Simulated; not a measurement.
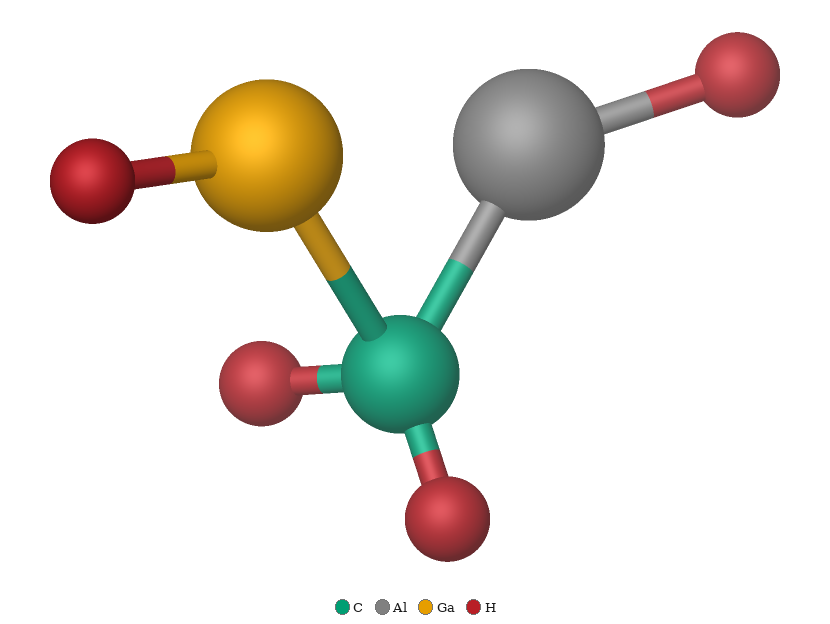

Starting geometry of the run.

Input:

```yaml
crystal:
  periodic: [false, false, false]
  atoms:
    - {symbol: C, position_ang: [-0.596802, 0.160713, -0.541658]}
    - {symbol: Al, position_ang: [-0.161535, 0.754722, 1.217545]}
    - {symbol: Ga, position_ang: [1.131754, -0.873157, 0.030713]}
    - {symbol: H, position_ang: [-1.068482, -0.846889, -0.508041]}
    - {symbol: H, position_ang: [-0.962228, 0.663169, -1.438065]}
    - {symbol: H, position_ang: [-0.229385, 2.083641, 2.082913]}
    - {symbol: H, position_ang: [1.886679, -1.942179, -0.843406]}
basis:
  gaussian: {orbitals: def2-SVP}
hamiltonian: {xc: {name: revPBE}, dispersion: d4}
md: {timestep: 0.5 fs, n_steps: 50, ensemble: nve, temperature: 500, initial_velocities: maxwell_boltzmann, seed: 716}
```

Command:

```sh
dft run in.yaml --threads 2 --pin off --events-out ev --progress --plain --max-ram 4352MiB
```

Result (its end):

```
mean field -60059.88976648 eV, -2207.1602388628 hartree, gradient 2.3e-5 eV, S^2 0.000000; 1 other end points of the search recorded, 0 dependent functions left out
the calculation of the forces begins
reference -60059.88981512 eV, -2207.1602406500 hartree; 27, 27 occupied and 57, 57 virtual orbitals, 938 factors
md step    50: t =    25.00 fs  T =   355.9 K  F+E_penalty+E_count = -60060.23753401 eV  E_kin = 0.230018 eV  conserved = -60060.00751603 eV  (30 SCF iters, 3 dispersion substeps)
Total energy: -60060.23758265 eV, -2207.1730208711 hartree
Atom 0 at    -0.673261     0.149888    -0.610405 Å, force     0.480743     0.107260     0.977501 eV/Å
Atom 1 at    -0.156678     0.719901     1.247100 Å, force     0.090193     0.490433    -0.532170 eV/Å
Atom 2 at     1.139026    -0.859331     0.036730 Å, force    -0.010749    -0.346733     0.166005 eV/Å
Atom 3 at    -1.131420    -0.842617    -0.823833 Å, force    -0.070546    -0.157845    -0.038985 eV/Å
Atom 4 at    -0.955107     0.834011    -1.422881 Å, force    -0.159219     0.247945    -0.270314 eV/Å
Atom 5 at     0.219078     2.235808     1.767172 Å, force    -0.329640    -0.350391    -0.090051 eV/Å
Atom 6 at     1.772078    -2.164722    -0.615227 Å, force    -0.000782     0.009332    -0.211985 eV/Å
Dipole moment:    -0.071604    -0.066677    -0.036972 e Å
```

The run converged.

Timing: the run behind this (7 atoms in its input) took 62 s of wall time on 2 threads of Arm Neoverse V1. The host was shared, so the time is rough. The program was a development build.
